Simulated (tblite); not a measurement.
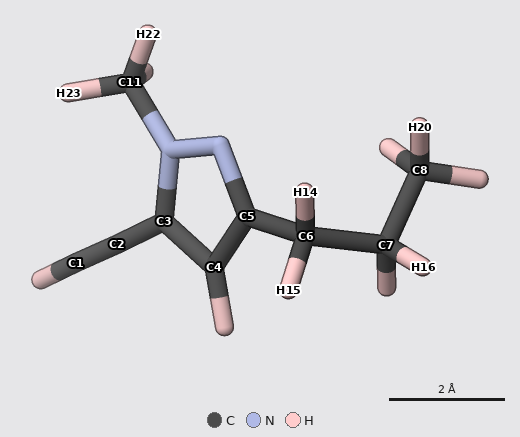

Starting structure of C$_{9}$H$_{12}$N$_{2}$. A stick model, seen at a tilt.

The calculation used GFN2-xTB geometry optimisation, gas phase (tblite).

```xyz
23

C     4.0225    0.8595   -1.5308
C     2.9799    0.6463   -0.9629
C     1.7752    0.3791   -0.2677
C     0.6726    1.2169   -0.1572
C    -0.2643    0.4743    0.6259
C    -1.6319    0.9014    1.0477
C    -2.6698    0.8375   -0.0707
C    -2.9875   -0.5846   -0.4947
N     0.2186   -0.7309    0.9622
N     1.4382   -0.7622    0.4112
C     2.2630   -1.9370    0.5671
H     4.9212    1.0608   -2.0418
H     0.5552    2.2052   -0.5461
H    -1.9551    0.2988    1.9024
H    -1.5698    1.9457    1.4124
H    -3.5968    1.3067    0.3024
H    -2.3350    1.4129   -0.9354
H    -2.1260   -1.0845   -0.9487
H    -3.7957   -0.5794   -1.2388
H    -3.3232   -1.1897    0.3580
H     2.4934   -2.3294   -0.4171
H     1.7238   -2.6813    1.1548
H     3.1866   -1.6390    1.1057
```

**What does the optimiser find from here?**

Over 55 geometry steps the energy falls by 3.16 kcal/mol. The atom that moves furthest after the best rigid fit is H19 (0.19 Å). By element the largest moves are H 0.19 Å, C 0.10 Å, N 0.05 Å. Some distances before and after: C4–C5 1.429 → 1.403 Å, C11–H23 1.110 → 1.092 Å, C5–N9 1.341 → 1.326 Å, C2–C3 1.416 → 1.402 Å. Among the angles between lasting bonds that change: C2–C3–N10 127.6° → 122.6°, C2–C3–C4 126.9° → 131.0°, N10–C11–H23 108.0° → 110.7°. The run took 1.2 s on 2 threads of Intel(R) Xeon(R) Platinum 8259CL CPU @ 2.50GHz, with other jobs on the host.

The structure at the end:

```xyz
23

C     3.9867    0.7638   -1.5119
C     2.9337    0.6037   -0.9560
C     1.7149    0.4067   -0.2916
C     0.6100    1.2325   -0.1523
C    -0.2895    0.4996    0.6358
C    -1.6474    0.9133    1.0878
C    -2.6736    0.8455   -0.0495
C    -2.9256   -0.5874   -0.4984
N     0.2270   -0.6817    0.9472
N     1.4291   -0.7340    0.3888
C     2.2662   -1.8875    0.5338
H     4.9001    0.9177   -2.0039
H     0.4816    2.2158   -0.5568
H    -1.9594    0.2552    1.8996
H    -1.5985    1.9382    1.4644
H    -3.6112    1.2886    0.2943
H    -2.3125    1.4370   -0.8940
H    -1.9971   -1.0549   -0.8173
H    -3.6308   -0.6130   -1.3267
H    -3.3347   -1.1729    0.3218
H     2.5170   -2.3052   -0.4437
H     1.7158   -2.6240    1.1154
H     3.1933   -1.6302    1.0512
```

The end point in the same view:

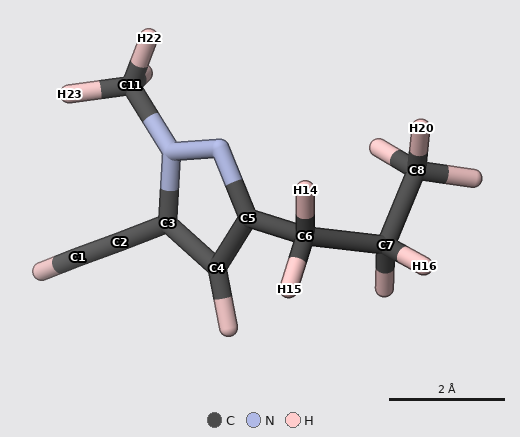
